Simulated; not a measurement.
# Electron bands of 2H-VSe₂ monolayer by spin

2H-VSe₂ monolayer; a = 3.294 Å in the plane. Calculated with the PBE functional (a plane-wave cutoff of 420 eV and 18 × 18 × 1 k-points). The cell of 3 atoms carries a moment of 0.98 μB. Zero is the Fermi level, the same for both spins.

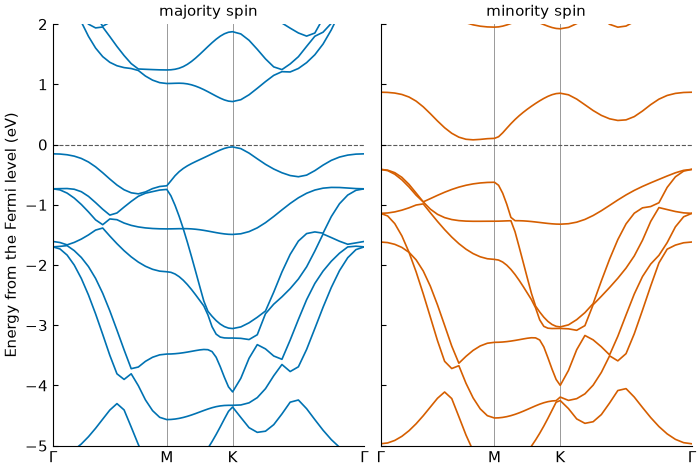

The majority spin has a gap of 0.75 eV at the Fermi level on these lines, from −0.04 to 0.71 eV. The minority spin has a gap of 0.49 eV at the Fermi level on these lines, from −0.41 to 0.08 eV. The bands are those of this one magnetic state; whether another order of the moments lies lower isn't tested here. Spin–orbit coupling isn't included.

Measured cost: 19 s on 4 threads of Intel Xeon Platinum 8488C (Sapphire Rapids), shared host (SCF, bands and DOS, PBE-D3(BJ), spin-polarised, VSe2, 3 atoms, k-mesh 18×18×1, cutoff 420 eV).
